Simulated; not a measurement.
**Geometry relaxation of C2F4**

The run: geometry relaxation of C2F4, SMILES FC(F)=C(F)F. Method and program: HF/STO-3G, RHF.

The geometry comes from this level: PBE0-D4/def2-TZVP. Figures and captions count atoms from 1; the log counts them from 0 in places.

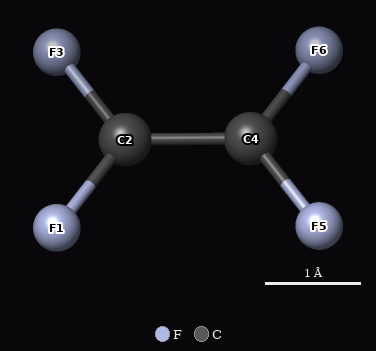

**Figure 1.** The structure as given in the input (ball-and-stick view, seen at an oblique angle; atoms are numbered from 1 in the order of the input). Bond lengths as drawn: C–C 1.32 Å and C–F 1.31 Å.

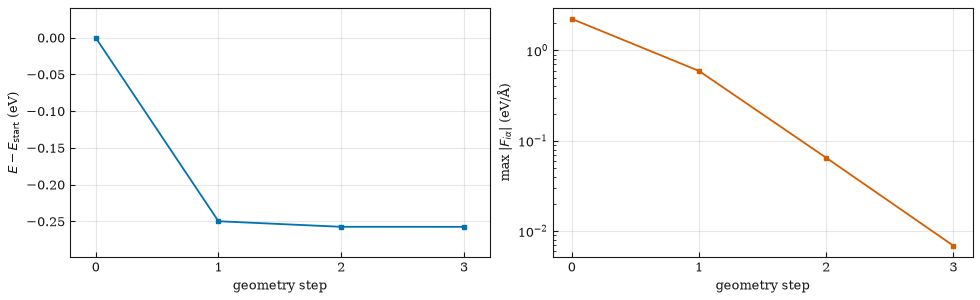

**Figure 2.** Progress of the relaxation, step by step (the first geometry is step 0 here and step 1 in the log).

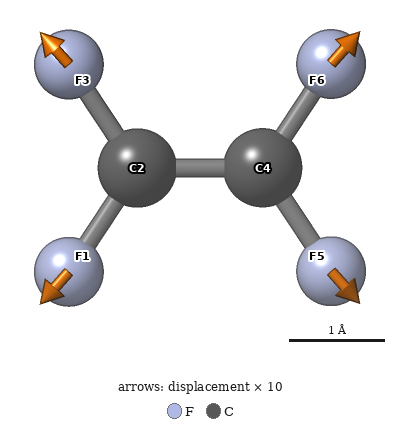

**Figure 3.** The starting structure with the displacements as orange arrows, magnified 10 times (ball-and-stick view, seen on its broad side). The two geometries are laid on each other by the best rigid fit. The largest moves after the best rigid fit, 0.047 Å, are those of F1, F3, F5 and F6. By element the largest moves are F 0.047 Å, C 0.006 Å. Among the contacts that change: C2–F3 1.310 → 1.353 Å, C2–C4 1.320 → 1.332 Å. Over 3 geometry steps the energy falls by 0.257 eV. The largest force component goes from 2.2 to 0.0069 eV/Å. (Atoms are counted from 1 in the order of the input.)

The input that produced these results follows, with the program's output.

### Input file
```yaml
basis:
  gaussian: {orbitals: STO-3G}
crystal:
  periodic: [false, false, false]
  atoms:
    - {symbol: F, position_ang: [1.169200, -1.134500, -0.708000]}
    - {symbol: C, position_ang: [0.202500, -0.640200, 0.025700]}
    - {symbol: F, position_ang: [-0.337500, -1.520600, 0.832300]}
    - {symbol: C, position_ang: [-0.188400, 0.618800, -0.041100]}
    - {symbol: F, position_ang: [0.351500, 1.499300, -0.847600]}
    - {symbol: F, position_ang: [-1.155200, 1.113100, 0.692600]}
total_charge: 0
hamiltonian: {xc: hf}
relax: {}
```

Run as:
```bash
dft run molecule.yaml --threads 1 --pin off --max-ram 2610MiB --events-out events.jsonl --progress --plain --runs-dir runs
```

### What the program printed
```
The last accepted step is kept in runs//last_step.txt (removed where the run ends without a failure and the disk answers)
Functional definition: HF
  name "HF"
  exchange = exact_x
  correlation = 0
462 factors; integrals over basis functions are off by at most 1.2e-5 eV
mean field evaluation 1: about -12700.0451 eV, gradient 3.7e1 eV
mean field evaluation 2: about -12700.2454 eV, gradient 3.7e1 eV
mean field evaluation 4: about -12704.8928 eV, gradient 2.3e0 eV
mean field evaluation 8: about -12704.9221 eV, gradient 1.7e-5 eV
mean field -12704.92208508 eV, -466.8972749214 hartree, gradient 4.0e-5 eV, S^2 0.000000; 0 other end points of the search recorded, 0 dependent functions left out
the calculation of the forces begins
reference -12704.92208508 eV, -466.8972749214 hartree; 24, 24 occupied and 6, 6 virtual orbitals, 462 factors
relax step   1: F+E_penalty+E_count = -12704.92208508 eV  Δ(F+E_penalty+E_count) = +0.000e0 eV  max|allowed force component| = 2.240e0 eV/Å  Δτ_max = 0.0000 Å  (21 SCF iters, accepted)
these checks for a lower state are left out or cut short: starts, cluster_reference, orbital_swaps, neighbouring_geometries, increment
462 factors; integrals over basis functions are off by at most 1.2e-5 eV
mean field -12705.17178472 eV, -466.9064512139 hartree, gradient 1.2e-5 eV, S^2 0.000000; 0 other end points of the search recorded, 0 dependent functions left out
the calculation of the forces begins
reference -12705.17178472 eV, -466.9064512139 hartree; 24, 24 occupied and 6, 6 virtual orbitals, 462 factors
relax step   2: F+E_penalty+E_count = -12705.17178472 eV  Δ(F+E_penalty+E_count) = -2.497e-1 eV  max|allowed force component| = 5.939e-1 eV/Å  Δτ_max = 0.0395 Å  (23 SCF iters, accepted)
these checks for a lower state are left out or cut short: starts, cluster_reference, orbital_swaps, neighbouring_geometries, increment
462 factors; integrals over basis functions are off by at most 1.2e-5 eV
mean field evaluation 16: about -12704.9261 eV, gradient 1.2e-3 eV
mean field -12705.17933173 eV, -466.9067285614 hartree, gradient 1.2e-5 eV, S^2 0.000000; 0 other end points of the search recorded, 0 dependent functions left out
the calculation of the forces begins
reference -12705.17933173 eV, -466.9067285614 hartree; 24, 24 occupied and 6, 6 virtual orbitals, 462 factors
relax step   3: F+E_penalty+E_count = -12705.17933173 eV  Δ(F+E_penalty+E_count) = -7.547e-3 eV  max|allowed force component| = 6.492e-2 eV/Å  Δτ_max = 0.0068 Å  (24 SCF iters, accepted)
these checks for a lower state are left out or cut short: starts, cluster_reference, orbital_swaps, neighbouring_geometries, increment
462 factors; integrals over basis functions are off by at most 1.2e-5 eV
mean field -12705.17937540 eV, -466.9067301659 hartree, gradient 1.2e-5 eV, S^2 0.000000; 0 other end points of the search recorded, 0 dependent functions left out
the calculation of the forces begins
reference -12705.17937540 eV, -466.9067301659 hartree; 24, 24 occupied and 6, 6 virtual orbitals, 462 factors
relax step   4: F+E_penalty+E_count = -12705.17937540 eV  Δ(F+E_penalty+E_count) = -4.366e-5 eV  max|allowed force component| = 6.891e-3 eV/Å  Δτ_max = 0.0005 Å  (23 SCF iters, accepted)
462 factors; integrals over basis functions are off by at most 1.2e-5 eV
mean field evaluation 32: about -12705.1361 eV, gradient 2.6e0 eV
mean field -12705.17937540 eV, -466.9067301659 hartree, gradient 1.2e-5 eV, S^2 0.000000; 1 other end points of the search recorded, 0 dependent functions left out
the calculation of the forces begins
reference -12705.17937540 eV, -466.9067301659 hartree; 24, 24 occupied and 6, 6 virtual orbitals, 462 factors
Total energy: -12705.17937540 eV, -466.9067301659 hartree
Atom 0 at     1.202382    -1.157805    -0.730949 Å, force    -0.000543    -0.003122     0.001443 eV/Å
Atom 1 at     0.204262    -0.646010     0.025985 Å, force    -0.001989     0.006891    -0.000229 eV/Å
Atom 2 at    -0.352341    -1.556203     0.858373 Å, force     0.002167    -0.002479    -0.001313 eV/Å
Atom 3 at    -0.190240     0.624633    -0.041389 Å, force     0.002114    -0.006692     0.000592 eV/Å
Atom 4 at     0.366366     1.534875    -0.873719 Å, force    -0.002175     0.002334     0.001094 eV/Å
Atom 5 at    -1.188329     1.136409     0.715600 Å, force     0.000427     0.003068    -0.001587 eV/Å
Dipole moment:    -0.000000    -0.000004    -0.000015 e Å
```

### Trajectory as extended XYZ (Å, eV, eV/Å), 4 frames, from step=1 to step=4
```
6
Properties=species:S:1:pos:R:3:forces:R:3 step=1 energy=-12704.92209
F     1.1692   -1.1345   -0.7080    2.2402  -1.0980  -1.7163
C     0.2025   -0.6402    0.0257   -0.5371   1.7232  -0.0898
F    -0.3375   -1.5206    0.8323   -1.2770  -1.9967   1.8782
C    -0.1884    0.6188   -0.0411    0.5322  -1.7217   0.0937
F     0.3515    1.4993   -0.8476    1.2783   1.9978  -1.8799
F    -1.1552    1.1131    0.6926   -2.2367   1.0954   1.7140
6
Properties=species:S:1:pos:R:3:forces:R:3 step=2 energy=-12705.17179
F     1.1971   -1.1551   -0.7269    0.3600  -0.1801  -0.2746
C     0.2046   -0.6470    0.0260   -0.1846   0.5939  -0.0312
F    -0.3494   -1.5514    0.8540   -0.2032  -0.3240   0.3009
C    -0.1905    0.6256   -0.0414    0.1835  -0.5931   0.0322
F     0.3634    1.5301   -0.8693    0.2037   0.3239  -0.3015
F    -1.1830    1.1337    0.7116   -0.3594   0.1794   0.2742
6
Properties=species:S:1:pos:R:3:forces:R:3 step=3 energy=-12705.17933
F     1.2021   -1.1575   -0.7308    0.0220  -0.0171  -0.0146
C     0.2043   -0.6462    0.0260   -0.0202   0.0649  -0.0035
F    -0.3523   -1.5558    0.8582   -0.0087  -0.0250   0.0168
C    -0.1903    0.6248   -0.0414    0.0198  -0.0647   0.0036
F     0.3663    1.5344   -0.8735    0.0091   0.0249  -0.0169
F    -1.1881    1.1360    0.7155   -0.0218   0.0170   0.0146
6
Properties=species:S:1:pos:R:3:forces:R:3 step=4 energy=-12705.17937
F     1.2024   -1.1578   -0.7309   -0.0005  -0.0031   0.0014
C     0.2043   -0.6460    0.0260   -0.0020   0.0069  -0.0002
F    -0.3523   -1.5562    0.8584    0.0022  -0.0025  -0.0013
C    -0.1902    0.6246   -0.0414    0.0021  -0.0067   0.0006
F     0.3664    1.5349   -0.8737   -0.0022   0.0023   0.0011
F    -1.1883    1.1364    0.7156    0.0004   0.0031  -0.0016
```

### Summary

```json
{"quantity": "outcome", "value": "converged"}
{"quantity": "total energy", "value": "−466.906730 hartree"}
{"quantity": "basis functions", "value": "30"}
{"quantity": "largest force", "value": "0.007 eV/Å"}
{"quantity": "SCF solution under orbital rotations", "value": "stable"}
{"quantity": "dipole moment", "value": "0.00 D"}
{"quantity": "hardware", "value": "1 thread of Arm Neoverse V2, 24 GiB of memory available, shared host"}
{"quantity": "wall time", "value": "1.8 s"}
{"quantity": "peak memory", "value": "0.08 GiB"}
```
